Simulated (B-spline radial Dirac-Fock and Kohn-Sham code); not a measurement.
Astatine in charge state +7 (At⁷⁺). Computed with a B-spline radial code: a Dirac–Hartree–Slater potential; 1 + βP₂(cos θ) + (δ + γ cos²θ) sin θ cos φ with E1 and E1–E2 terms.

A figure with this caption is to be made: «Angular distribution of photoelectrons from O4 (5d3/2) in the plane of the polarisation E (up) and the photon direction k (right), relative to an isotropic one.» What will it show?

At 2.00 keV, β = 1.316, γ = −0.042 and δ = 0.010. At 2.00 keV the emission 45° forward of E is 0.99 times that 45° backward, and the lobe peaks 0° from E.

Here it is:

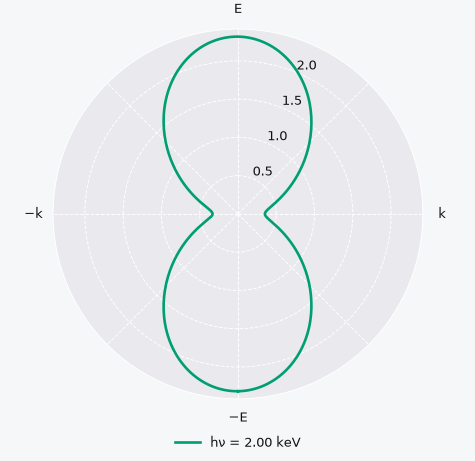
